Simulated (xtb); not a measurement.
**Frequency calculation of C$_{2}$H$_{9}$BSi (part 1 of 2)**

The run: frequency calculation of C$_{2}$H$_{9}$BSi, SMILES CCB[SiH3]. Method and program: GFN2-xTB (xtb 6.7.1 later snapshot).

The geometry was optimised with GFN2-xTB.

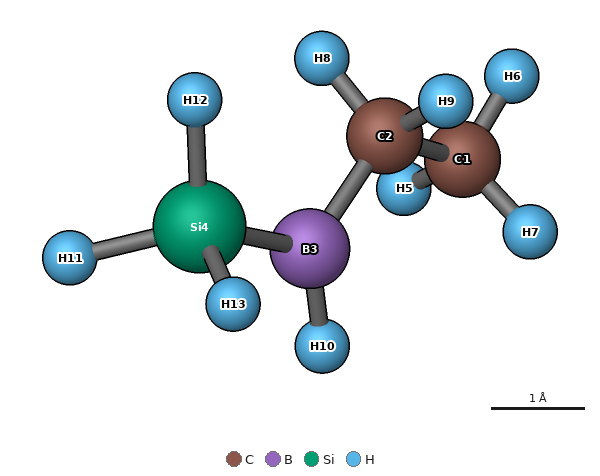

The input geometry (ball-and-stick view, seen at a tilt; atoms are numbered from 1 in the order of the input). Bond lengths as drawn: B–C 1.57 Å, B–H 1.18 Å, B–Si 1.96 Å, C–C 1.53 Å, C–H 1.09 to 1.10 Å and H–Si 1.47 Å.

### Key numbers

| quantity | value |
| --- | --- |
| outcome | converged |
| electrons treated | 24 |
| total energy | −11.799226 hartree |
| dispersion energy | −0.006436 hartree |
| basis functions | 31 |
| HOMO | −10.11 eV |
| LUMO | −7.29 eV |
| zero-point energy | 0.099464 hartree |
| dipole moment | 1.57 D |
| wavenumbers, lowest and highest | 31 and 3037 cm⁻¹ |
| hardware | 1 thread of Arm Neoverse N1, 16 GiB of memory available, shared host |
| peak memory | 0.073 GiB |

Settings noted for this run: method = gfn2-xtb; task = frequencies; x = {"hess_step": 0.002}; geo = {"prev": "A"}.

### Input (struc.xyz)
```
13

C     -0.698192     2.034125     0.105789
C     -0.470372     0.557018     0.437666
B      0.503198    -0.247404    -0.500411
Si     0.781825    -2.169592    -0.229145
H     -1.136219     2.138687    -0.884555
H     -1.370096     2.500545     0.824957
H      0.243549     2.578515     0.117836
H     -1.442965     0.052880     0.482923
H     -0.087408     0.484998     1.463804
H      1.062404     0.332177    -1.356154
H      0.401247    -2.982170    -1.396816
H      0.027898    -2.755500     0.892109
H      2.185122    -2.524270     0.041997
```

### File input.inp
```
$hess
   step=0.002
$end
```

Run as:
```bash
xtb struc.xyz --gfn 2 -I input.inp -c 0 --hess | tee out.txt
```

### Log
```
* xtb version 6.7.1
   ID    Z sym.   atoms
    1    6 C      1, 2
    2    5 B      3
    3   14 Si     4
    4    1 H      5-13

           -------------------------------------------------
          |                Calculation Setup                |
           -------------------------------------------------

          program call               : xtb struc.xyz --gfn 2 -I input.inp -c 0 --hess
          coordinate file            : struc.xyz
          omp threads                :                     1

           -------------------------------------------------
          |                 G F N 2 - x T B                 |
           -------------------------------------------------

      * Hamiltonian:
        H0-scaling (s, p, d)           1.850000    2.230000    2.230000
        zeta-weighting                 0.500000
      * Dispersion:
        s8                             2.700000
        a1                             0.520000
        a2                             5.000000
        s9                             5.000000
      * Repulsion:
        kExp                           1.500000    1.000000
        rExp                           1.000000
      * Coulomb:
        alpha                          2.000000
        third order                    shell-resolved
        anisotropic                    true
        a3                             3.000000
        a5                             4.000000
        cn-shift                       1.200000
        cn-exp                         4.000000
        max-rad                        5.000000

          ...................................................
          :                      SETUP                      :
          :.................................................:
          :  # basis functions                  31          :
          :  # atomic orbitals                  30          :
          :  # shells                           18          :
          :  # electrons                        24          :
          :  max. iterations                   250          :
          :  Hamiltonian                  GFN2-xTB          :
          :  restarted?                      false          :
          :  GBSA solvation                  false          :
          :  PC potential                    false          :
          :  electronic temp.          300.0000000     K    :
          :  accuracy                    1.0000000          :
          :  -> integral cutoff          0.2500000E+02      :
          :  -> integral neglect         0.1000000E-07      :
          :  -> SCF convergence          0.1000000E-05 Eh   :
          :  -> wf. convergence          0.1000000E-03 e    :
          :  Broyden damping             0.4000000          :
          :  net charge                          0          :
          :  unpaired electrons                  0          :
          ...................................................

 iter      E             dE          RMSdq      gap      omega  full diag
   1    -11.7347305 -0.117347E+02  0.698E+00    3.82       0.0  T
   2    -11.9206995 -0.185969E+00  0.517E+00    2.17       1.0  T
   3    -11.9425541 -0.218546E-01  0.274E+00    2.87       1.0  T
   4    -11.9324014  0.101527E-01  0.217E+00    2.45       1.0  T
   5    -11.9520477 -0.196463E-01  0.861E-01    2.71       1.0  T
   6    -11.9537388 -0.169104E-02  0.246E-01    2.80       1.0  T
   7    -11.9538268 -0.879881E-04  0.106E-01    2.81       1.0  T
   8    -11.9538355 -0.878334E-05  0.417E-02    2.82       1.0  T
   9    -11.9538409 -0.536740E-05  0.130E-02    2.82       2.1  T
  10    -11.9538414 -0.479681E-06  0.441E-03    2.83       6.3  T
  11    -11.9538416 -0.220526E-06  0.107E-03    2.82      26.0  T
  12    -11.9538416 -0.237521E-08  0.313E-04    2.82      88.7  T
  13    -11.9538416 -0.109281E-09  0.144E-04    2.82     192.0  T

   *** convergence criteria satisfied after 13 iterations ***

         #    Occupation            Energy/Eh            Energy/eV
      -------------------------------------------------------------
         1        2.0000           -0.6965292             -18.9535
       ...           ...                  ...                  ...
         6        2.0000           -0.4644074             -12.6372
         7        2.0000           -0.4611801             -12.5493
         8        2.0000           -0.4371330             -11.8950
         9        2.0000           -0.4177281             -11.3670
        10        2.0000           -0.4140790             -11.2677
        11        2.0000           -0.4071744             -11.0798
        12        2.0000           -0.3715784             -10.1112 (HOMO)
        13                         -0.2678027              -7.2873 (LUMO)
        14                         -0.1680111              -4.5718
        15                         -0.1506967              -4.1007
        16                         -0.1366177              -3.7176
        17                         -0.0751365              -2.0446
       ...                                ...                  ...
        30                          0.7152691              19.4635
      -------------------------------------------------------------
                  HL-Gap            0.1037758 Eh            2.8239 eV
             Fermi-level           -0.3196906 Eh           -8.6992 eV

 SCC (total)                   0 d,  0 h,  0 min,  0.008 sec
 SCC setup                      ...        0 min,  0.000 sec (  1.233%)
 Dispersion                     ...        0 min,  0.000 sec (  0.820%)
 classical contributions        ...        0 min,  0.000 sec (  0.167%)
 integral evaluation            ...        0 min,  0.001 sec ( 11.837%)
 iterations                     ...        0 min,  0.004 sec ( 56.589%)
 molecular gradient             ...        0 min,  0.002 sec ( 27.990%)
 printout                       ...        0 min,  0.000 sec (  1.185%)

         :::::::::::::::::::::::::::::::::::::::::::::::::::::
         ::                     SUMMARY                     ::
         :::::::::::::::::::::::::::::::::::::::::::::::::::::
         :: total energy             -11.799226429358 Eh    ::
         :: gradient norm              0.000026932646 Eh/a0 ::
         :: HOMO-LUMO gap              2.823882286871 eV    ::
         ::.................................................::
         :: SCC energy               -11.953838339006 Eh    ::
         :: -> isotropic ES            0.024959305936 Eh    ::
         :: -> anisotropic ES          0.006179116236 Eh    ::
         :: -> anisotropic XC          0.005996468672 Eh    ::
         :: -> dispersion             -0.006436059578 Eh    ::
         :: repulsion energy           0.154611909648 Eh    ::
         :: add. restraining           0.000000000000 Eh    ::
         :: total charge               0.000000000000 e     ::
         :::::::::::::::::::::::::::::::::::::::::::::::::::::

           -------------------------------------------------
          |                Numerical Hessian                |
           -------------------------------------------------
step length          :   0.00200
SCC accuracy         :   0.30000
Hessian scale factor :   1.00000
frozen atoms in %    :   0.00000    0
RMS gradient         :   0.00003
estimated CPU  time      0.01 min

writing file <hessian>, containing the non-mass-weighted Hessian matrix in atomic units (Eₕ/Bohr²).

 projected vibrational frequencies (cm⁻¹)
eigval :       -0.00    -0.00     0.00     0.00     0.00     0.00
eigval :       30.99    56.67   167.69   208.79   317.05   371.92
eigval :      483.96   494.42   703.97   745.73   808.13   828.90
eigval :      836.04   914.04   964.70  1018.34  1055.63  1128.79
eigval :     1228.09  1313.80  1417.11  1448.45  1510.84  1511.88
eigval :     2183.12  2183.43  2195.16  2609.76  2903.76  2937.05
eigval :     3013.83  3030.80  3036.95
           -------------------------------------------------
          |                Property Printout                |
           -------------------------------------------------

    * Orbital Energies and Occupations

         #    Occupation            Energy/Eh            Energy/eV
      -------------------------------------------------------------
         1        2.0000           -0.6965293             -18.9535
         2        2.0000           -0.6036089             -16.4250
         3        2.0000           -0.5615185             -15.2797
         4        2.0000           -0.5002355             -13.6121
         5        2.0000           -0.4960581             -13.4984
         6        2.0000           -0.4644069             -12.6372
         7        2.0000           -0.4611798             -12.5493
         8        2.0000           -0.4371329             -11.8950
         9        2.0000           -0.4177279             -11.3670
        10        2.0000           -0.4140794             -11.2677
        11        2.0000           -0.4071743             -11.0798
        12        2.0000           -0.3715779             -10.1111 (HOMO)
        13                         -0.2678015              -7.2873 (LUMO)
        14                         -0.1680113              -4.5718
        15                         -0.1506968              -4.1007
        16                         -0.1366176              -3.7176
        17                         -0.0751368              -2.0446
        18                         -0.0483356              -1.3153
        19                          0.1222812               3.3274
        20                          0.1604493               4.3660
        21                          0.1652235               4.4960
        22                          0.1885515               5.1307
        23                          0.2119804               5.7683
       ...                                ...                  ...
        30                          0.7152689              19.4635
      -------------------------------------------------------------
                  HL-Gap            0.1037763 Eh            2.8239 eV
             Fermi-level           -0.3196897 Eh           -8.6992 eV

     #   Z          covCN         q      C6AA      α(0)
     1   6          3.749    -0.099    22.462     6.759
     2   6          3.723    -0.136    23.236     6.884
     3   5          2.775     0.175    18.670     7.225
     4  14          3.686     0.375   100.373    19.192
     5   1          0.925     0.029     2.600     2.522
     6   1          0.925     0.026     2.640     2.541
     7   1          0.925     0.030     2.591     2.517
     8   1          0.924     0.038     2.471     2.458
     9   1          0.924     0.042     2.417     2.431
    10   1          0.937    -0.102     5.612     3.704
    11   1          0.916    -0.124     6.494     3.986
    12   1          0.916    -0.130     6.757     4.066
    13   1          0.916    -0.125     6.510     3.991

 Mol. C6AA /au·bohr⁶  :       1738.518472
 Mol. C8AA /au·bohr⁸  :      50394.292882
 Mol. α(0) /au        :         68.276770

Wiberg/Mayer (AO) data.
largest (>0.10) Wiberg bond orders for each atom
```
